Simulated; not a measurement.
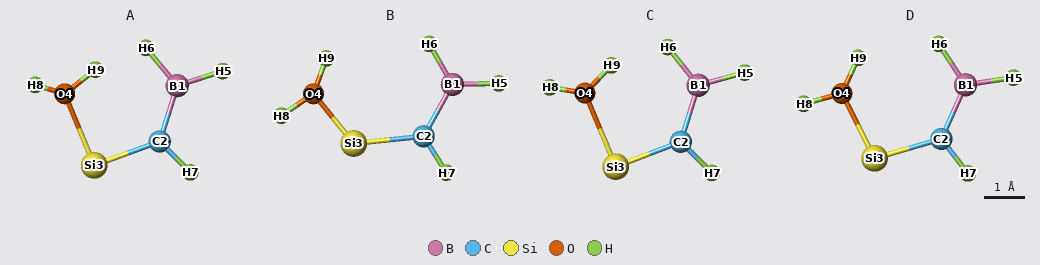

4 geometries from one relaxation of CH5BOSi, in shuffled order. A ball-and-stick model, seen face on.

The run was meant to prepare an end point of a later path (hydrogen shift) calculation, from a guessed geometry; whether the relaxed structure still is that end point isn't judged here.

Method: RKS PBE0/def2-SVP. (no spin polarisation; force threshold 0.02 eV/Å; at most 50 steps)

> Order the frames from highest to lowest energy.

B, D, C, A. They are steps 0, 2, 5, 12, at +2.325 eV, +0.562 eV, +0.089 eV relative to the last. The atom that moves furthest after the best rigid fit is H8 (0.95 Å). By element the largest moves are H 0.95 Å, Si 0.56 Å, B 0.39 Å, O 0.36 Å, C 0.18 Å. Some distances before and after: Si3–H8 1.965 → 2.574 Å, Si3–O4 1.619 → 1.962 Å, B1–H6 1.181 → 1.245 Å, O4–H9 0.954 → 1.005 Å. Among the angles between lasting bonds that change: H8–O4–H9 144.1° → 110.5°, C2–Si3–O4 123.0° → 92.5°, Si3–O4–H8 94.7° → 119.1°. The energy falls by 2.325 eV in 12 geometry steps. The largest force component goes from 6.4 to 0.0099 eV/Å. Cost: 33 s on 2 threads of Intel(R) Xeon(R) Platinum 8488C (Sapphire Rapids) (shared host), peak memory 0.18 GiB.
